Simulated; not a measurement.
# States layer by layer in Mo₂NO₂ MXene bilayer

The density of states of Mo₂NO₂ MXene bilayer, projected onto the atoms of each layer (PBE-D4, 18 × 18 k-points in the plane). Symbols along the top name the layers, the dashed line is the Fermi level. The brightest or darkest 1 % of values share one colour.

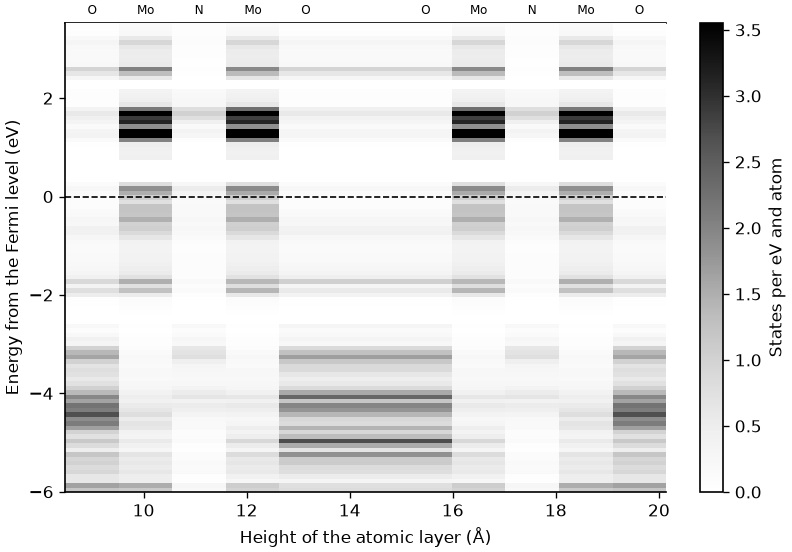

Within 1 eV of the Fermi level the Mo layers at 10.0, 12.1, 16.5 and 18.6 Å have the most states, 0.75 per eV and atom, and the O layers at 9.0, 13.1, 15.5 and 19.6 Å the fewest, 0.13. Only some of the empty bands were computed, so the map stops below the last of them and may lack states near its top. The sheet is a model: the run doesn't tell whether it can be made.

Measured cost: 36 s on 4 threads of Intel Xeon Platinum 8488C (Sapphire Rapids), shared host (SCF, bands and DOS, PBE-D4, Mo2NO2, 10 atoms, k-mesh 18×18×1, cutoff 420 eV).
